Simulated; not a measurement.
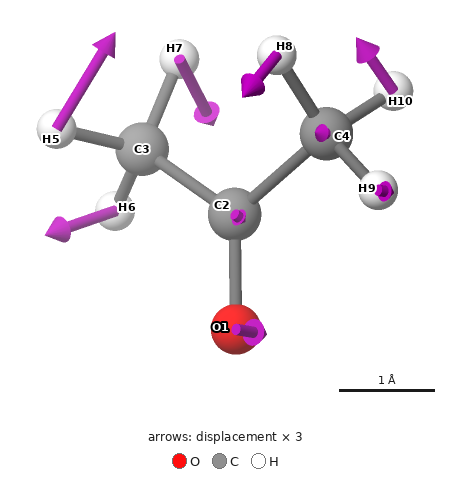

A relaxation of C$_{3}$H$_{6}$O. The starting structure is drawn; purple arrows show the displacements, 3 times their true length. The two geometries are superimposed by the best rigid fit.

Style: ball-and-stick. Shown from a free direction.



Level of theory: RKS PBE0-D4/def2-TZVP.

Input
```yaml
crystal:
  periodic: [false, false, false]
  atoms:
    - {symbol: O, position_ang: [0.322013, 0.061434, 1.013607]}
    - {symbol: C, position_ang: [1.317675, 0.730625, 0.799139]}
    - {symbol: C, position_ang: [1.721255, 1.139855, -0.578988]}
    - {symbol: C, position_ang: [2.169576, 1.184126, 1.938499]}
    - {symbol: H, position_ang: [1.224676, 2.090226, -0.801894]}
    - {symbol: H, position_ang: [1.384329, 0.408376, -1.311433]}
    - {symbol: H, position_ang: [2.797079, 1.299977, -0.652756]}
    - {symbol: H, position_ang: [2.375835, 2.254403, 1.854660]}
    - {symbol: H, position_ang: [1.692794, 0.958551, 2.889879]}
    - {symbol: H, position_ang: [3.136266, 0.673602, 1.881125]}
basis:
  gaussian: {orbitals: def2-TZVP}
hamiltonian: {xc: pbe0, dispersion: d4}
relax: {f_tol: 0.005, max_steps: 200}
```

Launched with:
```bash
dft run in.yaml --threads 4 --pin off --events-out ev --progress --plain --max-ram 46080MiB --backend cuda --devices 0, --max-vram 37GiB
```

Q: What did the optimiser do to the structure, and how much energy did it gain?

A: Over 14 accepted moves (17 points after the start) the energy falls by 0.62 kcal/mol. The largest force component goes from 1.1 to 0.0041 eV/Å. The line search rejected the trial steps at points 4, 8, 15 of the run, counted from 0. The forces were under the threshold at step 6 (counted from 0), but the run went on from there. The largest moves after the best rigid fit, 0.40 Å, are those of H5 and H7. Largest moves by element: H 0.40 Å, O 0.18 Å, C 0.06 Å. Near-neighbour distances that change, for instance: C2–C3 1.493 → 1.506 Å, O1–C2 1.219 → 1.206 Å. Among the angles between lasting bonds that change: C2–C3–H5 107.6° → 109.8°. Among other motions, groups turn about C2–C3 by about 25°.

Timing: the PBE0-D4/def2-TZVP relaxation behind this (10 atoms in its input) took 19 s (wall time) on one NVIDIA H100 GPU, with 4 threads of AMD EPYC 7R13. The host and GPU were shared, and the program was a development build.
